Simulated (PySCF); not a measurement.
# CBrF3, SMILES `FC(F)(F)Br`: electronic structure

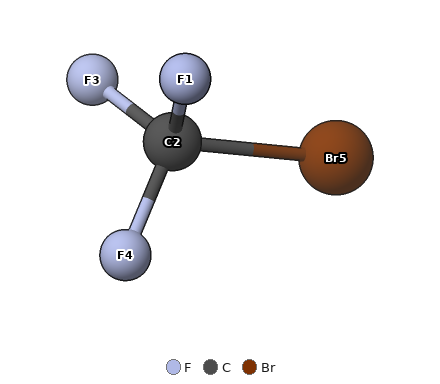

The molecule, with its atoms numbered as below. No frequency check shows the geometry to be a minimum.

Coordinates in Å:

```
F1      -1.2712   -1.2113   -0.2587
C2      -0.8186   -0.0000    0.0000
F3      -1.2712    0.3816    1.1783
F4      -1.2712    0.8297   -0.9197
Br5      1.1210    0.0000    0.0000
```

Part 1: Bonding charge

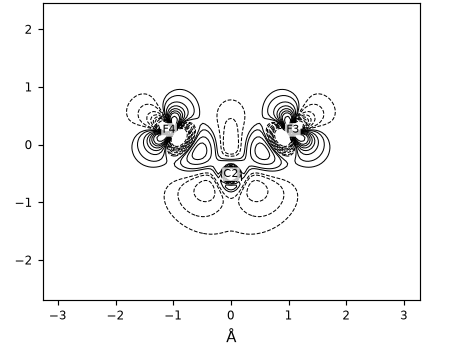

Deformation density (molecule less spherical, spin-averaged free atoms) in the plane of C2, F3 and F4; contours at ±0.05 to ±0.8 e/Å³; solid lines: gain, dashed lines: loss.

Computed with PySCF, PBE/def2-TZVP, geometry: GFN2-xTB.

Question: How much density has each bond in this plane gained at its critical point, relative to the free atoms?

Answer: C2–F3 and C2–F4: +0.20 e/Å³ at the bond critical point (bond length 1.32 Å, Mayer order 1.2). In all, 1.0 electrons gather in the regions of gain relative to the promolecule.

Question: Where do the Hirshfeld charges lie?

Answer: The highest Hirshfeld charge is on C2 (+0.24 e), the lowest on F1, F3 and F4 (−0.07 e).

Part 2: Bond critical points

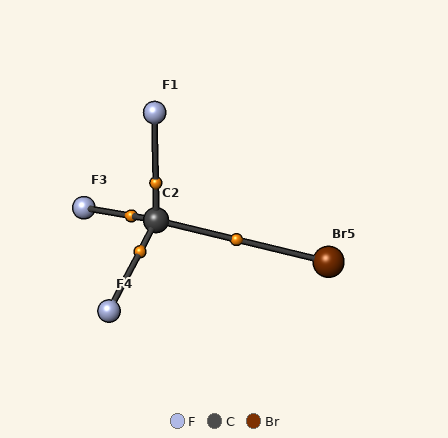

Molecular graph of the electron density (QTAIM): bond paths, bond critical points (orange), ring points (yellow, if any); weak paths are dashed.

Question: How many critical points of each kind are there, and does the count close?

Answer: 5 nuclei, 4 bond, 0 ring and 0 cage critical points: 5 − 4 + 0 − 0 = 1, as the Poincaré–Hopf relation requires.

Question: Give the properties at the bond critical points.

Answer:
```
           bond  length (Å)  ρ (a.u.)  ∇²ρ (a.u.)     ε  H (a.u.)
F1–C2 (3 alike)       1.319     0.304       −0.53  0.07    −0.482
         C2–Br5       1.940     0.161       −0.14  0.00    −0.095
```

Question: What kind of interaction is C2–Br5?

Answer: Shared-shell (covalent): ρ = 0.161, ∇²ρ = −0.14, H = −0.095 a.u.

Part 3: Local ionisation energy

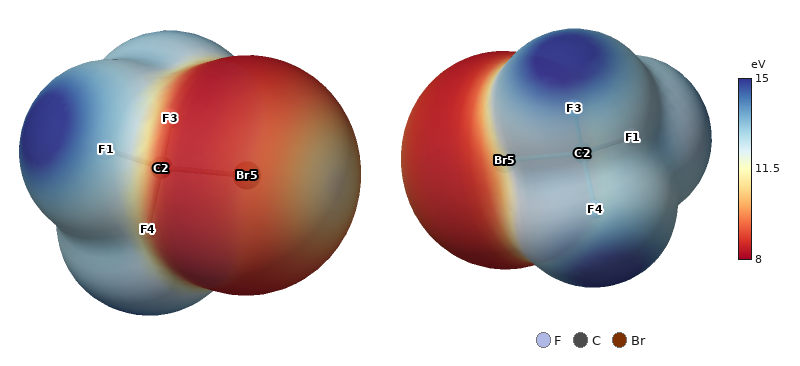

Average local ionisation energy on the surface of electron density 0.001 a.u. (back view left, front view right).

Question: Where are the most loosely bound electrons on this surface?

Answer: The lowest value is 8.4 eV, 2.2 Å from Br5, and at like points elsewhere. Further minima include 12.5 eV, 1.7 Å from F1, and at like points elsewhere. For comparison, the highest occupied orbital lies at −7.7 eV.

Part 4: In an electric field

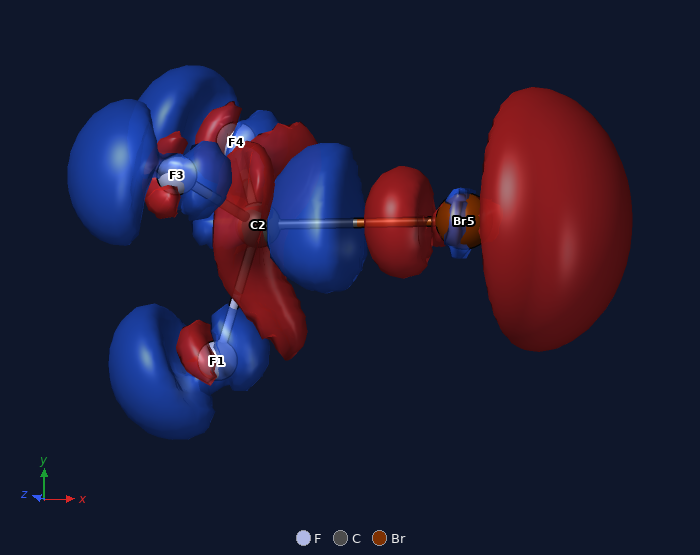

Change of the electron density in a uniform field of 0.21 V/Å, surfaces at ±0.002 e/Å³ (blue: gain, red: loss).

Method: PBE/def2-TZVP; geometry: GFN2-xTB; program: PySCF. A basis without diffuse functions makes polarisabilities too small.

Question: Along which Cartesian direction does the field point?

Answer: Along +x: electrons gather on the −x side, against the field.

Question: What dipole is induced, and what polarisability does it imply?

Answer: The induced dipole is 0.45 D (along the field); α along this axis, from the fields in both directions, is 44 bohr³ (6.6 Å³).

Question: Which atoms gain and lose the most charge?

Answer: Electrons gather most on F1, F3 and F4 alike (Hirshfeld charge changes by −0.006 e) and leave Br5 most (+0.023 e); 0.039 electrons are displaced in all.

Of two timed runs behind this (inputs of 5 atoms), the shorter needed 15 s of wall time and the longer 36 s, on one thread of AMD EPYC 7R43 (Zen 3). The hosts were shared with other jobs, which can slow a run.
